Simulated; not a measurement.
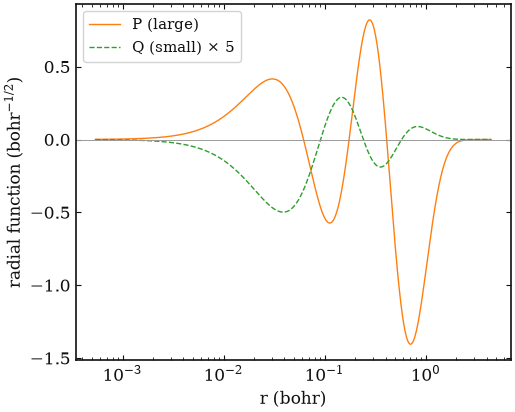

System: the Np¹³⁺ ion, configuration [Xe] 4f14 5d10 6s2. All numbers are computed, not measured: Dirac Kohn-Sham, relativistic LDA (MacDonald-Vosko exchange, VWN5 correlation), spin-unpolarised, spherical densities, finite nucleus (the in-house radial solver).

The plot shows the large and small radial components of one occupied spinor.

Which spinor (n, l, j) is it?

Answer. It is 5p3/2. The spinor has κ = −2: the large component has l = 1 and 3 radial nodes (r = 0.0618, 0.174 and 0.411 bohr), the small one has l = 2. The small component carries 0.10 % of the norm; ⟨r⟩ = 0.746 bohr and the eigenvalue is −405.4 eV. The nodes of P give n − l − 1 and its extent picks the shell; Q has as many nodes as P for κ < 0 and one more for κ > 0.

Timing: the run behind this took 0.16 s of wall time on one thread (processor not recorded).
